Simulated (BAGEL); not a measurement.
# PBE0/6-311+G(d,p) (density fitting with qzvpp-jkfit) run of CH4N2Si (SMILES N#C[SiH2]N)

What is the energy change on altering one bond length of CH4N2Si at PBE0/6-311+G** (density fitting with qzvpp-jkfit)? 

The calculation is run with BAGEL 1.2.2.

**1. The molecule**

CH4N2Si: 8 atoms, total charge 0, spin state singlet. SMILES: `N#C[SiH2]N`. Geometry: relaxed at GFN2-xTB. This is one conformer, not always the lowest.

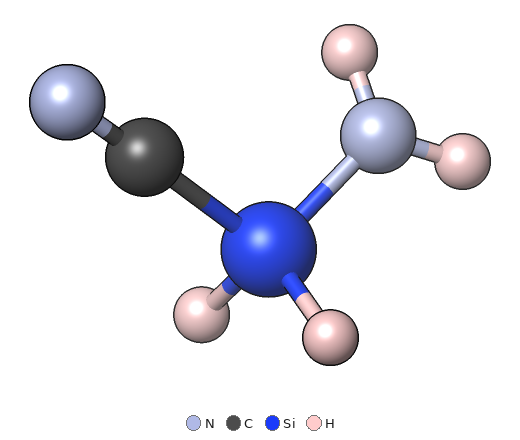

The structure, seen from a chosen angle (nitrogen light blue, carbon dark grey, silicon blue, hydrogen pink).

**2. The energy at PBE0/6-311+G(d,p) (density fitting with qzvpp-jkfit)**

The input, dft.json:

```json
{ "bagel": [

{
  "title": "molecule",
  "basis": "6-311+gss.json",
  "df_basis": "qzvpp-jkfit",
  "angstrom": "true",
  "geometry": [
    { "atom": "N", "xyz": [    1.673880,   -0.894910,    2.038860 ] },
    { "atom": "C", "xyz": [    1.098810,   -0.333010,    1.223480 ] },
    { "atom": "Si", "xyz": [    0.185790,    0.604160,   -0.110620 ] },
    { "atom": "N", "xyz": [   -1.059980,   -0.481240,   -0.575490 ] },
    { "atom": "H", "xyz": [    1.198110,    0.950600,   -1.119790 ] },
    { "atom": "H", "xyz": [   -0.450780,    1.781530,    0.472920 ] },
    { "atom": "H", "xyz": [   -1.794110,   -0.173190,   -1.191120 ] },
    { "atom": "H", "xyz": [   -0.851720,   -1.453950,   -0.738240 ] }
  ]
},
{ "title": "ks", "xc_func": "pbe0" },
{ "title": "print", "file": "orbitals.molden", "orbitals": "true" }

]}
```

The basis set 6-311+G** is read from a file made from the Basis Set Exchange's data (not shown).

Command:

```bash
$ BAGEL_NUM_THREADS=1 BAGEL dft.json > dft.out
```

Standard output:

```text
* using 1 threads per process

  ===============================================================
  ===============================================================

  *** Geometry ***

  { "atom" : "N", "xyz" : [      3.163175,     -1.691135,      3.852887 ] },
  { "atom" : "C", "xyz" : [      2.076450,     -0.629298,      2.312042 ] },
  { "atom" : "Si", "xyz" : [      0.351092,      1.141697,     -0.209042 ] },
  { "atom" : "N", "xyz" : [     -2.003072,     -0.909412,     -1.087518 ] },
  { "atom" : "H", "xyz" : [      2.264100,      1.796374,     -2.116096 ] },
  { "atom" : "H", "xyz" : [     -0.851851,      3.366604,      0.893689 ] },
  { "atom" : "H", "xyz" : [     -3.390377,     -0.327282,     -2.250891 ] },
  { "atom" : "H", "xyz" : [     -1.609518,     -2.747567,     -1.395071 ] },

  Number of auxiliary basis functions:      429

  Since a DF basis is specified, we compute 2- and 3-index integrals:
    o Being stored without compression. Storage requirement is 0.049 GB

  Number of basis functions:      120
  Number of electrons      :       38

    * METHOD: MOLECULE                             0.20

  *** Kohn-Sham DFT ***

    * Removing 13622 points whose weight is below 1.00e-10
    * Grid points: 105626

  === Nuclear Repulsion ===
   141.0044350959

       - DIIS with orbital gradients will be used.

  === KS iteration (pbe0 / 6-311+gss.json) ===
      0       -349.11100452          0.26160931           0.39
      1       -304.08557151          0.17696976           0.42
      2       -349.45244832          0.22206876           0.39
      3       -419.75029898          0.15408311           0.38
      4       -415.78242762          0.13556044           0.44
      5       -429.99258852          0.11747053           0.38
      6       -430.04806196          0.11886506           0.38
      7       -398.69596732          0.17287822           0.43
      8       -425.31917559          0.10585083           0.39
      9       -422.12780583          0.11264594           0.38
     10       -438.29982067          0.04711393           0.38
     11       -438.78266411          0.03488910           0.42
     12       -439.25578607          0.00535594           0.39
     13       -439.26508729          0.00292048           0.39
     14       -439.26859823          0.00128834           0.39
     15       -439.26922724          0.00040156           0.42
     16       -439.26929644          0.00003615           0.39
     17       -439.26929695          0.00001783           0.39
     18       -439.26929691          0.00002036           0.38
     19       -439.26929707          0.00000118           0.39
     20       -439.26929707          0.00000019           0.39
     21       -439.26929707          0.00000010           0.39
     22       -439.26929707          0.00000003           0.39
     23       -439.26929707          0.00000001           0.39
    * SCF iteration converged.

    * Permanent dipole moment:
           (    0.860361,    -0.498721,     1.425588) a.u.

    * METHOD: KS                                  10.01

    * METHOD: PRINT                                0.03

  ===============================================================
```

Wall time 11 s (1 thread of Arm Neoverse V2, shared host); peak memory 0.57 GiB.

**3. The distorted shape at the same level**

The input, calc.json:

```json
{ "bagel": [

{
  "title": "molecule",
  "basis": "6-311+gss.json",
  "df_basis": "qzvpp-jkfit",
  "angstrom": true,
  "geometry": [
    { "atom": "N", "xyz": [       1.522041,      -0.946873,       2.190226 ] },
    { "atom": "C", "xyz": [       0.946971,      -0.384973,       1.374846 ] },
    { "atom": "Si", "xyz": [       0.033951,       0.552197,       0.040746 ] },
    { "atom": "N", "xyz": [      -1.211819,      -0.533203,      -0.424124 ] },
    { "atom": "H", "xyz": [       1.198110,       0.950600,      -1.119790 ] },
    { "atom": "H", "xyz": [      -0.602619,       1.729567,       0.624286 ] },
    { "atom": "H", "xyz": [      -1.945949,      -0.225153,      -1.039754 ] },
    { "atom": "H", "xyz": [      -1.003559,      -1.505913,      -0.586874 ] }
  ]
},

{
  "title": "ks",
  "xc_func": "pbe0"
},

{
  "title": "print",
  "file": "orbitals.molden",
  "orbitals": true
}

]}
```

The basis set 6-311+G** is read from a file made from the Basis Set Exchange's data (not shown).

Command:

```bash
$ BAGEL_NUM_THREADS=1 BAGEL calc.json > calc.out
```

Standard output:

```text
* using 1 threads per process

  ===============================================================
  ===============================================================

  *** Geometry ***

  { "atom" : "N", "xyz" : [      2.876241,     -1.789331,      4.138927 ] },
  { "atom" : "C", "xyz" : [      1.789516,     -0.727494,      2.598082 ] },
  { "atom" : "Si", "xyz" : [      0.064158,      1.043501,      0.076999 ] },
  { "atom" : "N", "xyz" : [     -2.290006,     -1.007608,     -0.801478 ] },
  { "atom" : "H", "xyz" : [      2.264100,      1.796374,     -2.116096 ] },
  { "atom" : "H", "xyz" : [     -1.138785,      3.268408,      1.179730 ] },
  { "atom" : "H", "xyz" : [     -3.677311,     -0.425478,     -1.964850 ] },
  { "atom" : "H", "xyz" : [     -1.896452,     -2.845763,     -1.109031 ] },

  Number of auxiliary basis functions:      429

  Since a DF basis is specified, we compute 2- and 3-index integrals:
    o Being stored without compression. Storage requirement is 0.049 GB

  Number of basis functions:      120
  Number of electrons      :       38

    * METHOD: MOLECULE                             0.19

  *** Kohn-Sham DFT ***

    * Removing 13434 points whose weight is below 1.00e-10
    * Grid points: 105814

  === Nuclear Repulsion ===
   140.1231346545

       - DIIS with orbital gradients will be used.

  === KS iteration (pbe0 / 6-311+gss.json) ===
      0       -348.93516687          0.25980616           0.38
      1       -305.00571335          0.17721768           0.41
      2       -349.34733380          0.21959762           0.38
      3       -419.94798208          0.15336656           0.37
      4       -417.02598617          0.12720285           0.44
      5       -431.62416656          0.10899468           0.37
      6       -433.66362441          0.09924654           0.37
      7       -406.33651129          0.14816038           0.42
      8       -431.53410126          0.08162183           0.38
      9       -430.66834973          0.09297287           0.38
     10       -438.61810584          0.03809428           0.38
     11       -439.05009972          0.02281999           0.40
     12       -439.23438245          0.00644458           0.38
     13       -439.24715767          0.00502758           0.38
     14       -439.25732529          0.00204414           0.38
     15       -439.25893029          0.00049434           0.40
     16       -439.25905923          0.00007925           0.39
     17       -439.25906095          0.00005353           0.38
     18       -439.25906205          0.00000286           0.38
     19       -439.25906205          0.00000121           0.39
     20       -439.25906205          0.00000103           0.39
     21       -439.25906205          0.00000016           0.39
     22       -439.25906205          0.00000007           0.39
     23       -439.25906205          0.00000001           0.39
    * SCF iteration converged.

    * Permanent dipole moment:
           (    0.954695,    -0.447289,     1.337323) a.u.

    * METHOD: KS                                   9.86

    * METHOD: PRINT                                0.03

  ===============================================================
```

Wall time 11 s (1 thread of Arm Neoverse V2, shared host); peak memory 0.57 GiB.

**4. Results**

Level: PBE0/6-311+G** (density fitting with qzvpp-jkfit).

| quantity | value |
| --- | --- |
| first shape: total energy | -439.26930 Eh |
| first shape: dipole moment | 4.42 D |
| first shape: HOMO energy | -8.12 eV |
| first shape: LUMO energy | -0.95 eV |
| first shape: HOMO–LUMO gap | 7.18 eV |
| distorted shape: total energy | -439.25906 Eh |
| distorted shape: dipole moment | 4.33 D |
| distorted shape: HOMO energy | -8.12 eV |
| distorted shape: LUMO energy | -0.99 eV |
| distorted shape: HOMO–LUMO gap | 7.13 eV |
| energy change with the Si3–H5 bond stretched from 1.471 to 1.691 Å | 0.279 eV |

With the Si3–H5 bond stretched from 1.471 to 1.691 Å the energy rises by 0.28 eV (6.4 kcal/mol). The first shape isn't relaxed at this level, so the change isn't measured from a minimum.
